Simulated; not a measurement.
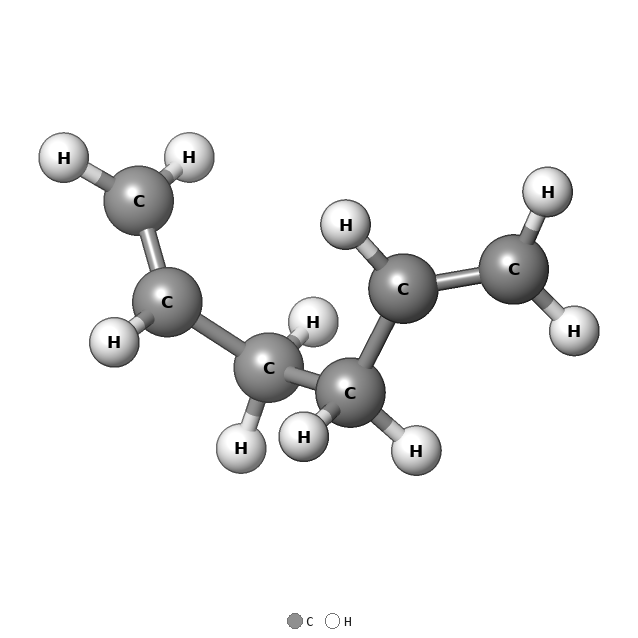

The picture shows the input geometry.

Input:

```yaml
crystal:
  periodic: [false, false, false]
  atoms:
    - {symbol: C, position_ang: [0.345699, -0.388551, 2.458185]}
    - {symbol: C, position_ang: [0.941341, 0.203061, 1.432563]}
    - {symbol: C, position_ang: [1.129106, -0.398085, 0.080008]}
    - {symbol: C, position_ang: [0.438426, 0.401935, -1.032914]}
    - {symbol: C, position_ang: [-1.048314, 0.403005, -0.912145]}
    - {symbol: C, position_ang: [-1.882792, -0.040164, -1.841844]}
    - {symbol: H, position_ang: [-0.056334, -1.393671, 2.374108]}
    - {symbol: H, position_ang: [0.240856, 0.105419, 3.417259]}
    - {symbol: H, position_ang: [1.325434, 1.215070, 1.559028]}
    - {symbol: H, position_ang: [2.201232, -0.440163, -0.146097]}
    - {symbol: H, position_ang: [0.758817, -1.427580, 0.075774]}
    - {symbol: H, position_ang: [0.727805, -0.003021, -2.006866]}
    - {symbol: H, position_ang: [0.807488, 1.435234, -0.997269]}
    - {symbol: H, position_ang: [-1.451511, 0.785772, 0.023237]}
    - {symbol: H, position_ang: [-1.520404, -0.436839, -2.785804]}
    - {symbol: H, position_ang: [-2.956858, -0.021401, -1.697221]}
basis:
  gaussian: {orbitals: def2-SVP}
hamiltonian: {xc: {name: BLYP}}
md: {timestep: 0.5 fs, n_steps: 30, ensemble: nvt_nose_hoover, temperature: 1500, initial_velocities: maxwell_boltzmann, seed: 785}
```

Command:

```sh
dft run in.yaml --threads 2 --pin off --events-out ev --progress --plain --max-ram 22528MiB --backend cpu
```

Output (its end):

```
mean field -6374.42143124 eV, -234.2556668599 hartree, gradient 1.8e-5 eV, S^2 0.000000; 0 other end points of the search recorded, 0 dependent functions left out
the calculation of the forces begins
reference -6374.42177515 eV, -234.2556794986 hartree; 23, 23 occupied and 111, 111 virtual orbitals, 1528 factors
1528 factors; their error is unknown
mean field -6374.42143124 eV, -234.2556668599 hartree, gradient 1.8e-5 eV, S^2 0.000000; 1 other end points of the search recorded, 0 dependent functions left out
the calculation of the forces begins
reference -6374.42177515 eV, -234.2556794986 hartree; 23, 23 occupied and 111, 111 virtual orbitals, 1528 factors
md step    30: t =    15.00 fs  T =   934.3 K  F+E_penalty+E_count = -6374.42143124 eV  E_kin = 1.690808 eV  conserved = -6372.74160284 eV  (51 SCF iters)
Total energy: -6374.42177515 eV, -234.2556794986 hartree
Atom 0 at     0.204558    -0.486086     2.426284 Å, force    -1.412430    -2.603447     1.572094 eV/Å
Atom 1 at     0.913853     0.243394     1.598604 Å, force     1.509389     0.587836    -4.040109 eV/Å
Atom 2 at     1.267570    -0.233420     0.078053 Å, force    -1.283778    -0.419848     0.692774 eV/Å
Atom 3 at     0.558098     0.305673    -1.277898 Å, force    -1.307283     0.708437     1.747307 eV/Å
Atom 4 at    -1.005694     0.441462    -0.944239 Å, force     0.856810     1.196557     1.194716 eV/Å
Atom 5 at    -2.026367    -0.040434    -1.691085 Å, force    -0.992089    -0.063714     0.414170 eV/Å
Atom 6 at    -0.110869    -1.599283     2.210773 Å, force     0.282846     1.978039     0.094383 eV/Å
Atom 7 at    -0.072879    -0.112753     3.438618 Å, force     0.240824    -0.196180    -0.242502 eV/Å
Atom 8 at     1.367728     1.207691     1.859747 Å, force    -0.309344     0.325500     0.250445 eV/Å
Atom 9 at     2.322244    -0.284240    -0.082131 Å, force     1.645388     0.690060    -0.047164 eV/Å
Atom 10 at     1.070891    -1.314407     0.085890 Å, force    -0.563113    -0.417307     0.028775 eV/Å
Atom 11 at     0.793775    -0.389726    -2.112537 Å, force    -0.261031    -0.153546     0.209330 eV/Å
Atom 12 at     0.956592     1.308345    -1.641040 Å, force    -0.264065    -0.511392     0.608664 eV/Å
Atom 13 at    -1.148613     1.048524     0.095244 Å, force    -0.038357    -1.255338    -2.323263 eV/Å
Atom 14 at    -1.793106    -0.635602    -2.573781 Å, force     0.243694    -0.172586    -0.506481 eV/Å
Atom 15 at    -3.172828     0.001776    -1.534525 Å, force     1.652537     0.306929     0.346862 eV/Å
Dipole moment:     0.111259    -0.017398     0.003399 e Å
```

Self-consistency was reached.

Run time: the run behind this (16 atoms in its input) took 62 s of wall time on 2 threads of AMD EPYC 7R13. The host was shared, so the time is rough. The program was a development build.
